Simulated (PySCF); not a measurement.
# C4H12ClFSi2: what the fields show

The calculation's input:

```
{"job": {"kind": "nmr", "xc": "PBE0", "basis": "pcSseg-1"}, "charge": 0, "multiplicity": 1}
C     -2.409659    -0.691295     1.541314
C     -1.394465    -0.342871     0.468270
Cl    -2.224054    -0.328019    -1.128384
C     -0.730462     1.001888     0.685997
Si     0.306602     1.590721    -0.812020
Si     1.576891    -0.123034    -1.722793
C      2.662035    -0.921092    -0.343467
F      1.872891    -1.279112     0.738254
H     -3.195364     0.060591     1.579801
H     -2.863821    -1.660125     1.346400
H     -1.911454    -0.728778     2.508174
H     -0.640838    -1.130349     0.392813
H     -0.097185     0.915706     1.570383
H     -1.494120     1.747306     0.915406
H     -0.583808     2.204478    -1.802415
H      1.141280     2.687090    -0.285505
H      0.831401    -1.236568    -2.319956
H      2.566913     0.314329    -2.716320
H      3.417124    -0.235362     0.048539
H      3.164945    -1.834826    -0.667528
```

Launched as:

```sh
OMP_NUM_THREADS=1 python probes_run.py task.json out
```

Geometry: GFN2-xTB.

The calculation used PBE0/pcSseg-1, SCF density, gas phase, non-relativistic in PySCF 2.14.0.

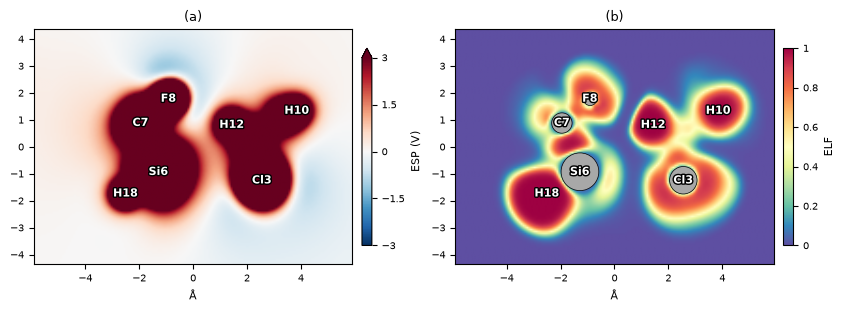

Figure 1. (a) molecular electrostatic potential; (b) ELF on the plane of atoms C7, Si6 and H18. Grey discs cover the atomic cores in the ELF map.

Describe what can be read from this map.

Answer. The section cuts through Cl, Si, C, F and H sites.
C–F (1.39 Å): the ELF peaks at about 0.85 between the atoms, as expected for a polar covalent bond.
C–Si (1.93 Å): the ELF peaks at about 1 between the atoms, as expected for localised, covalent bonding.
Si–H (1.47 Å): the ELF climbs to about 1 towards the hydrogen, as it does in any bond to H.
The ELF also peaks beside Cl3 and F8, away from the bonds: lone-pair regions.
In this plane, outside the dense part of the molecule, the potential is most negative (−1.1 V) near F8.

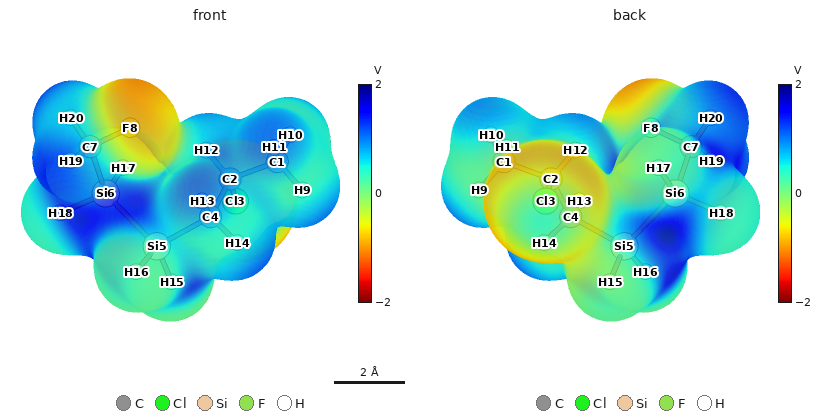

Figure 2. The electrostatic potential painted on the density surface at 0.004 e/bohr³, seen from the front and from behind; the colour scale runs from red (negative) to blue (positive).

Which sites attract a positive test charge, and which a negative one?

Answer. A positive charge is drawn to the negative regions and a negative charge to the positive ones. The most negative region (about −1.0 V) lies over F8, the most positive (about +1.7 V) over Si5 and Si6. Cl3 shows a σ-hole: about +0.3 V at the tip opposite its bond, against about −0.4 V on its flanks.

Time and hardware: the PBE0/pcSseg-1 NMR shielding run behind this (20 atoms in its input) took 55 s on one thread of Arm Neoverse V1, with a peak memory of 0.93 GiB. The host was shared with other jobs, which can slow a run.
